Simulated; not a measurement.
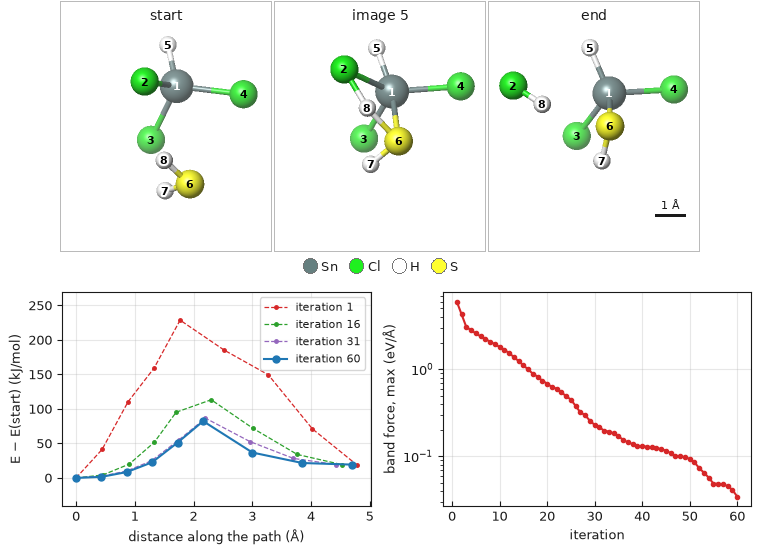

A search for the minimum-energy path of SnH$_{3}$SCl$_{3}$, made up at the start of SnHCl₃ and H$_{2}$S by the nudged elastic band. Images are numbered from 0 (start) to 8 (end). The plot follows the band through its iterations. A ball-and-stick model, seen from a free direction.

Level of theory: RKS B3LYP-D4/def2-SVP. Settings: 7 movable images; climbing image; force threshold 0.03 eV/Å; iteration limit 60; optimiser FIRE; largest step 0.02 Å; starting path through a guess of the saddle point.

Did the band converge, and can the barrier be trusted?

Answer. The result isn't final. The band hadn't converged when the run stopped after 60 iterations. The largest component of the band force went from 6 to 0.035 eV/Å. The barrier read from it is provisional, though the highest image hardly moved in the last two iterations. The step length is far from the usual. The first iteration put the highest image at 228.7 kJ/mol. The energy climbs by 82.3 kJ/mol to image 5 and then falls by 63.0 kJ/mol, so the end point sits at +19.3 kJ/mol.

Limits of the set-up: the start holds two separate molecules, 2.9 Å apart at their closest, whose relative position is a soft coordinate.

The run took 14 min on 4 threads of Arm Neoverse V2, with other jobs on the host, peak memory 0.33 GiB.
